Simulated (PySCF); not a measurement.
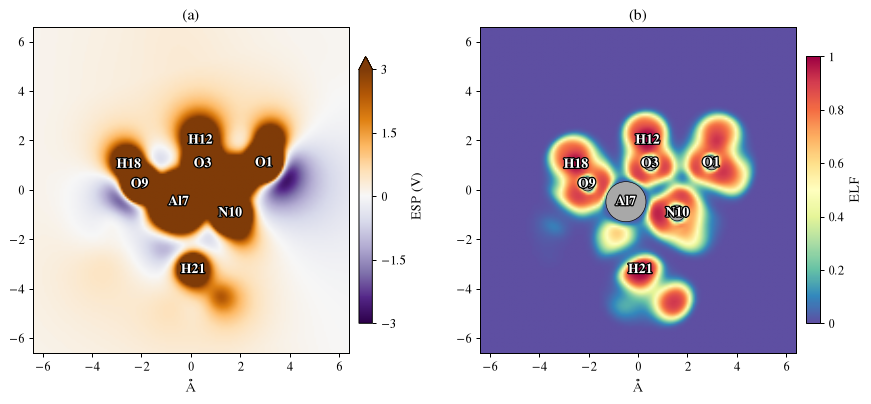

The picture shows: AlBH₁₁N₃O₄Si···NH₃···NH₃. (a) molecular electrostatic potential; (b) electron localisation function on the plane of atoms O3, Al7 and O9. Grey discs cover the atomic cores in the ELF map.

Geometry: GFN2-xTB.

Theory: PBE0-D3(BJ)/def2-SVP, SCF density, gas phase (PySCF 2.14.0).

Input

```
{"job": {"kind": "inter", "xc": "PBE0", "basis": "def2-SVP", "disp": "d3bj", "pairs": true}, "charge": 0, "multiplicity": 1, "parts": [{"atoms": "0-18", "charge": -2, "multiplicity": 1}, {"atoms": "19-23", "charge": 1, "multiplicity": 1}, {"atoms": "24-28", "charge": 1, "multiplicity": 1}]}
O     -3.077637     1.336003     0.291116
B     -1.743427     0.868188     0.176041
O     -1.540520    -0.520055     0.878658
N     -0.682604     1.816858     0.705935
Si     0.976772     1.461646     0.712570
N      1.193790     0.053194    -0.346522
Al    -0.358872    -1.267725    -0.310442
O     -0.522296    -2.103286    -1.787098
O      0.340243    -2.425837     0.742091
N     -1.385807     0.353245    -1.216618
H     -3.262997     1.752758     1.129379
H     -1.841653    -0.641925     1.777034
H     -0.999553     2.707964     1.046326
H      1.501923     1.041324     2.024954
H      1.783731     2.546060     0.132231
H      1.263177     0.326363    -1.330506
H     -0.348015    -3.027626    -1.886472
H      0.478201    -2.647641     1.651855
H     -2.219364    -0.001933    -1.672169
N      1.077856     0.024285    -3.295645
H      0.456296    -0.704088    -2.945923
H      0.606486     0.479081    -4.068681
H     -0.968177     1.037765    -1.832936
H      1.896266    -0.437959    -3.673283
N      3.175118    -2.133647    -0.202343
H      3.808441    -2.597515     0.437955
H      3.395962    -2.459499    -1.135157
H      2.231908    -2.455888     0.008427
H      2.054198    -0.460480    -0.148382
```

Command:

```sh
OMP_NUM_THREADS=1 python cluster_run.py task.json out
```

> What does the map show?

- Atoms in the plane: O, Al, N and H.
- Al–O (1.71 Å): the ELF peaks at about 0.85 in the valence shell of O, 0.6 Å from its nucleus, and is about 0.40 at the midpoint.
- O–H (0.96 Å): the ELF climbs to about 1 towards the hydrogen, as it does in any bond to H (a covalent bond by its length).
- The ELF also peaks beside O9 and O1, away from the bonds: lone-pair regions.
- Outside the dense part of the complex the potential is most negative (−2.7 V) near O1.

Run time: the PySCF run behind this (29 atoms in its input) took 4.2 min (wall time) on one thread of Arm Neoverse V1, with a peak memory of 1.1 GiB. The host was shared with other jobs, which can slow a run.
